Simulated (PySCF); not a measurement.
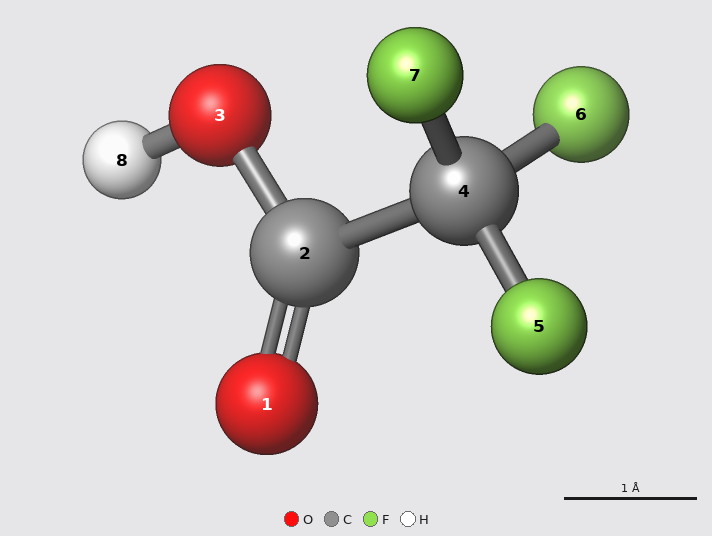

Atoms carry their numbers in the input. The computed structure is the end point of a PBE0-D3(BJ)/def2-SVP optimisation. No frequency run is at hand to confirm it as a minimum.

Give the bond lengths.

| bond | length (Å) | order |
| --- | --- | --- |
| O1–C2 | 1.194 | double |
| C2–O3 | 1.326 | single |
| C2–C4 | 1.540 | single |
| O3–H8 | 0.971 | single |
| C4–F5 | 1.319 | single |
| C4–F6 | 1.331 | single |
| C4–F7 | 1.329 | single |

The PBE0-D3(BJ)/def2-SVP geometry optimisation behind this (8 atoms in its input) took 43 s (wall time) on one thread (processor not recorded).
